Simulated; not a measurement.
Geometry relaxation, with input and output: HfNH4Cl2OF (part 2 of 2)

Continued. System: HfNH4Cl2OF. Method: RKS PBE-D4/def2-SVP. The input holds or restrains some coordinates. It belongs to a series of runs on one base structure; here: pulled along the bonds that form and break, towards end A.

Geometry of the input (Å):
```
Hf 0.0000  0.0000  0.0000
N  0.0000  0.0000  2.5600
H  -0.8770  -0.2713  3.0900
H  0.8770  0.2713  3.0900
F  1.8671  0.0000  -0.6593
Cl -1.1869  2.0563  -0.8392
Cl -1.1869  -2.0563  -0.8392
O  0.8885  2.0662  0.7473
H  1.6795  1.8943  1.3513
H  0.5575  1.2964  1.9994
```

### Trajectory as extended XYZ, continued
```
10
Properties=species:S:1:pos:R:3:forces:R:3 step=2 energy=-32647.39253
Hf   -0.0508   -0.1293    0.0316    1.7815   3.5149   1.1763
N    -0.0132   -0.0941    2.5073    1.5123   0.9181  -2.0573
H    -0.8724   -0.2649    3.0874    0.9385   0.4559  -0.2866
H     0.8518    0.2504    3.0804   -1.9191  -1.2940  -0.7009
F     1.8392   -0.0095   -0.6523   -2.3511  -0.7615   0.7179
Cl   -1.1856    2.0299   -0.8379    0.1842  -2.3851   0.2461
Cl   -1.1825   -2.0488   -0.8348    0.3039   0.5266   0.2941
O     0.9236    2.1793    0.8783   -1.1998  -3.2864   3.5325
H     1.7125    1.8967    1.3589    2.4035   0.6859  -0.6826
H     0.5961    1.4472    1.8815   -1.6540   1.6257  -2.2395
10
Properties=species:S:1:pos:R:3:forces:R:3 step=3 energy=-32647.99039
Hf   -0.0865   -0.2311    0.0691    2.2441   4.3217   1.5061
N    -0.0289   -0.1919    2.4481    1.5783   1.0997  -1.2061
H    -0.8634   -0.2645    3.0809    0.6945   0.0805  -0.5306
H     0.8168    0.2338    3.0565   -2.2250  -1.4044  -1.4918
F     1.8034   -0.0208   -0.6390   -2.4392  -0.8037   0.9165
Cl   -1.1797    1.9926   -0.8304    0.3133  -2.4924   0.4597
Cl   -1.1839   -2.0501   -0.8344   -0.2688  -0.4445  -0.1274
O     0.9484    2.2690    0.9996   -0.9754  -2.8188   2.8486
H     1.7643    1.9058    1.3534    2.7732   0.6765  -0.8815
H     0.6284    1.6141    1.7966   -1.6949   1.7855  -1.4934
10
Properties=species:S:1:pos:R:3:forces:R:3 step=4 energy=-32648.91711
Hf   -0.1025   -0.2765    0.1116    1.4749   3.6970   1.1053
N    -0.0389   -0.2503    2.3674    1.2587   1.3185  -0.1936
H    -0.8423   -0.2723    3.0475    0.4695  -0.1719  -0.8287
H     0.7696    0.1961    3.0038   -1.7875  -1.3259  -1.7672
F     1.7362   -0.0506   -0.6077   -1.7335  -0.6447   0.8067
Cl   -1.1671    1.9002   -0.8094    0.3815  -2.2603   0.5985
Cl   -1.1996   -2.0754   -0.8398   -0.2684  -0.4690  -0.0918
O     1.0074    2.4008    1.1303    0.7478  -1.8127   1.0899
H     1.8481    1.9233    1.3222    1.0003   0.9717  -0.8868
H     0.6080    1.7615    1.7744   -1.5434   0.6972   0.1678
10
Properties=species:S:1:pos:R:3:forces:R:3 step=5 energy=-32649.88854
Hf   -0.1334   -0.2306    0.1043    0.5872   0.9794   1.5481
N    -0.0491   -0.2263    2.2797    0.7949   0.9644   0.3317
H    -0.8362   -0.3025    2.9724    0.3680  -0.1130  -0.8376
H     0.7522    0.1363    2.9282   -1.2725  -0.8766  -1.5134
F     1.6610   -0.1058   -0.5559   -0.2305  -0.2348   0.2019
Cl   -1.1646    1.7103   -0.7657   -0.2516  -0.4145   0.0097
Cl   -1.2142   -2.0898   -0.8289   -0.1083  -0.1745   0.0530
O     1.1035    2.5186    1.2480    0.7641  -1.9453   0.7115
H     1.9293    1.9522    1.3027   -0.3232   1.0609  -0.3735
H     0.5702    1.8944    1.8155   -0.3281   0.7540  -0.1314
10
Properties=species:S:1:pos:R:3:forces:R:3 step=6 energy=-32650.09798
Hf   -0.1469   -0.2054    0.0611    0.3580   0.5157   1.7568
N    -0.0929   -0.1190    2.2137    1.2684   0.0378   0.9024
H    -0.8610   -0.3198    2.9085    0.5087   0.1667  -0.8825
H     0.7929   -0.0172    2.8754   -1.9023  -0.3362  -1.7981
F     1.6639   -0.1716   -0.5357    0.0032  -0.1155   0.0011
Cl   -1.3233    1.6170   -0.8293   -0.2105  -0.0082  -0.0696
Cl   -1.2221   -2.1284   -0.7835    0.0252  -0.0025   0.1174
O     1.1712    2.5358    1.2618    0.3684  -1.6308   0.9321
H     2.0312    2.0420    1.4076   -0.7039   0.7506  -0.3083
H     0.6058    2.0235    1.9207    0.2847   0.6223  -0.6514
10
Properties=species:S:1:pos:R:3:forces:R:3 step=7 energy=-32650.34862
Hf   -0.1452   -0.1573    0.0454    0.0797   0.2635   1.7078
N    -0.1054   -0.0742    2.1968    0.2334  -0.1006  -0.9898
H    -0.9022   -0.2213    2.8396    0.1279   0.0367  -0.2709
H     0.7565   -0.1400    2.7792   -0.4381  -0.0693  -0.4027
F     1.6483   -0.1745   -0.5949    0.1178  -0.0419  -0.0016
Cl   -1.4747    1.5225   -0.9189   -0.1004   0.0649   0.0060
Cl   -1.1701   -2.1611   -0.6908    0.1032   0.1355   0.1442
O     1.2121    2.5120    1.3369   -0.1955  -0.7554   0.3828
H     2.1003    2.1163    1.4620   -0.0377   0.2034  -0.1117
H     0.6991    2.0344    2.0450    0.1097   0.2631  -0.4642
10
Properties=species:S:1:pos:R:3:forces:R:3 step=8 energy=-32650.37286
Hf   -0.1498   -0.1132    0.0449    0.2065   0.1380   1.8400
N    -0.1194   -0.0770    2.2038    0.0720   0.0267  -1.5319
H    -0.9557   -0.1831    2.7967    0.0776   0.0443  -0.1062
H     0.7035   -0.3327    2.7752   -0.2031   0.0287  -0.1839
F     1.6587   -0.1278   -0.5593    0.0358  -0.0739  -0.0502
Cl   -1.5862    1.5075   -0.8773   -0.0397   0.0693   0.0280
Cl   -1.1130   -2.1654   -0.6195    0.0805   0.1065   0.0566
O     1.2948    2.5285    1.2900   -0.4538  -0.6903   0.2721
H     2.1866    2.2096    1.5429   -0.1815   0.0664  -0.0816
H     0.6994    2.0107    1.9028    0.4057   0.2843  -0.2428
10
Properties=species:S:1:pos:R:3:forces:R:3 step=9 energy=-32650.41949
Hf   -0.1233   -0.1117    0.0421   -0.0617   0.3985   1.9310
N    -0.1385   -0.0740    2.1940    0.1232   0.0432  -1.7669
H    -0.9958   -0.0756    2.7589   -0.0148   0.0256   0.0080
H     0.6167   -0.5008    2.7443   -0.0204  -0.0350   0.0436
F     1.6976   -0.1857   -0.5226    0.1371   0.0156  -0.0618
Cl   -1.6077    1.5182   -0.8039    0.0437  -0.0297  -0.0118
Cl   -1.0589   -2.1684   -0.6094    0.0020  -0.0183  -0.0109
O     1.2315    2.5621    1.3170   -0.2137  -0.7240   0.2139
H     2.1817    2.3326    1.3854   -0.1567   0.0617  -0.0347
H     0.8154    1.9602    1.9943    0.1612   0.2625  -0.3104
10
Properties=species:S:1:pos:R:3:forces:R:3 step=10 energy=-32650.41913
Hf   -0.1195   -0.1262    0.0523    0.2151   0.4881   1.7654
N    -0.1009   -0.0917    2.2060   -0.0703   0.0094  -1.5917
H    -0.9464    0.0904    2.7672    0.1185  -0.0520  -0.0642
H     0.5364   -0.6835    2.7581   -0.0681   0.0855  -0.0252
F     1.6960   -0.1373   -0.5617   -0.0815  -0.0820   0.0241
Cl   -1.5957    1.4763   -0.8442    0.0167   0.0016   0.0426
Cl   -1.0646   -2.1770   -0.6072    0.0565  -0.0388   0.0053
O     1.2021    2.5616    1.3341   -0.3521  -0.5698   0.1780
H     2.1639    2.3953    1.3618   -0.0347  -0.0232  -0.0087
H     0.8476    1.9489    2.0340    0.1999   0.1812  -0.3256
10
Properties=species:S:1:pos:R:3:forces:R:3 step=11 energy=-32650.40456 accepted=F
Hf   -0.1271   -0.1056    0.0436    0.1073   0.3623   1.9452
N    -0.1453   -0.0725    2.1970    0.3065  -0.2555  -1.3156
H    -1.0225   -0.0286    2.7433    0.2819  -0.0058  -0.0968
H     0.5862   -0.5509    2.7662   -0.5087   0.2348  -0.2893
F     1.6963   -0.1750   -0.5341    0.0108   0.0475   0.0045
Cl   -1.5998    1.5136   -0.8321    0.0005  -0.0104  -0.0222
Cl   -1.0338   -2.1770   -0.6082   -0.0036   0.0078  -0.0063
O     1.1899    2.5613    1.3740    0.2370  -0.8493   0.1984
H     2.1524    2.3721    1.2585   -0.4974   0.1247   0.0844
H     0.9224    1.9195    2.0919    0.0657   0.3438  -0.5023
10
Properties=species:S:1:pos:R:3:forces:R:3 step=12 energy=-32650.42984
Hf   -0.1294   -0.1086    0.0494    0.2162   0.3474   1.8630
N    -0.1243   -0.0926    2.2025    0.0373   0.0626  -1.7154
H    -0.9624    0.0992    2.7648   -0.0137  -0.0034   0.0008
H     0.5180   -0.6655    2.7635   -0.0028  -0.0055   0.0035
F     1.6933   -0.1505   -0.5405   -0.0553   0.0072   0.0120
Cl   -1.6240    1.4908   -0.8226    0.0097   0.0043   0.0027
Cl   -1.0080   -2.1852   -0.6222    0.0079  -0.0032   0.0037
O     1.1992    2.5622    1.3552   -0.2906  -0.6155   0.1440
H     2.1594    2.3931    1.3032   -0.0116   0.0007  -0.0083
H     0.8969    1.9141    2.0471    0.1029   0.2052  -0.3059
```

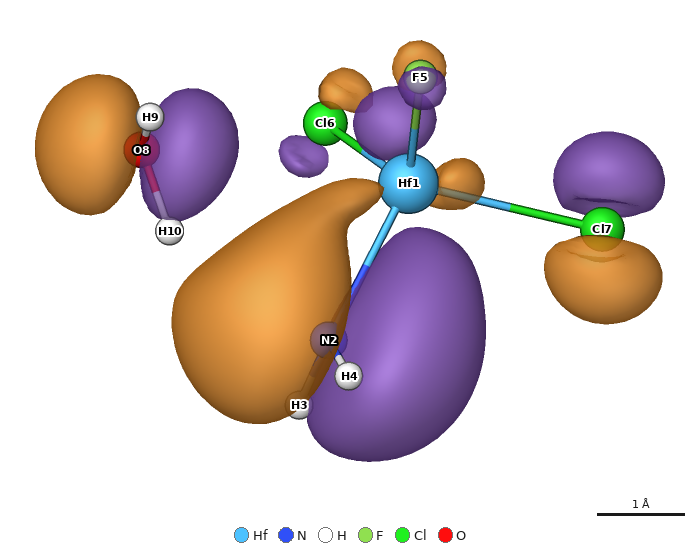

The HOMO at ±0.08 Å⁻³ᐟ² (orange and purple are the two phases), seen at a tilt. Its energy is −6.48 eV.

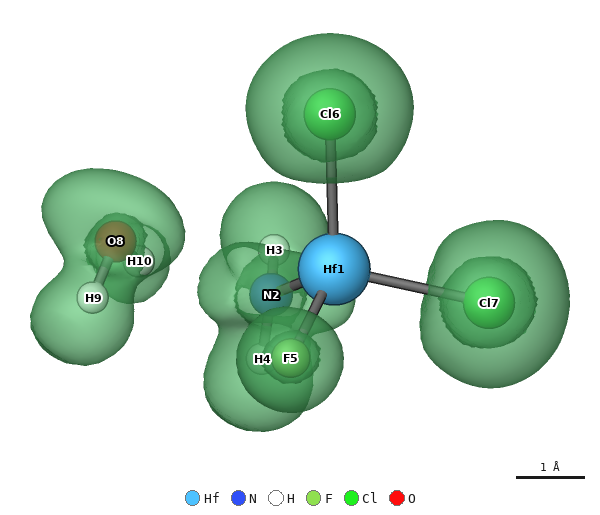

Isosurface of the ELF at 0.75 (green), seen from the side. Only the valence region is drawn (cores and ρ < 0.01 e/Å³ removed). Profiles from the grid: Hf1···O8 (3.26 Å): the ELF is only about 0 between them. Hf–F (1.92 Å): the ELF peaks at about 0.85 in the valence shell of F, 0.5 Å from its nucleus, and drops to about 0.20 between the two atoms.

### Summary

- outcome: converged under the restraints of the input
- total energy: −32650.4299 eV
- mean-field energy: −32650.2033 eV
- largest force (length of the vector) at the end, held atoms and coordinates included: 1.907 eV/Å
- wall time: 31 s (CPU time 1.9 min)
- peak memory: 0.2 GiB

Hardware used: 4 threads of Arm Neoverse V2. The host was shared with other jobs. The program was a development build.
